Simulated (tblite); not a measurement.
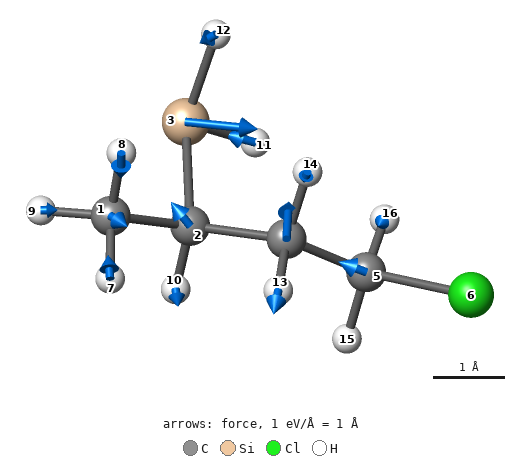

Starting geometry of C$_{4}$H$_{10}$ClSi (multiplicity 2) with the computed forces as blue arrows. The picture is a ball-and-stick view, seen from a free direction.

The calculation used tblite 0.8.0, GFN2-xTB geometry optimisation, gas phase. 

Q: Is this structure relaxed? If not, where do the atoms go?

A: It isn't relaxed: the largest force vector, on the Si atom, is 1.06 eV/Å. The final displacements have little in common with the starting forces (cosine between the two patterns 0.28). The energy falls by 0.106 eV in 71 geometry steps. The largest move after the best rigid fit is that of an H atom, 0.22 Å. Largest moves by element: H 0.22 Å, Si 0.15 Å, Cl 0.11 Å, C 0.06 Å. Among the contacts that change: H–Si 1.492 → 1.458 Å, C–Si 1.929 → 1.908 Å, C–C 1.536 → 1.517 Å, C–C 1.544 → 1.529 Å. Among the angles between lasting bonds that change: C–Si–H 107.6° → 113.9°, H–Si–H 108.3° → 113.6°, Si–C–H 105.5° → 109.1°.

Run time: the GFN2-xTB geometry optimisation behind this (16 atoms in its input) needed 0.38 s (wall time) on one thread of Arm Neoverse V2, with a peak memory of 0.18 GiB. The host was shared with other jobs.
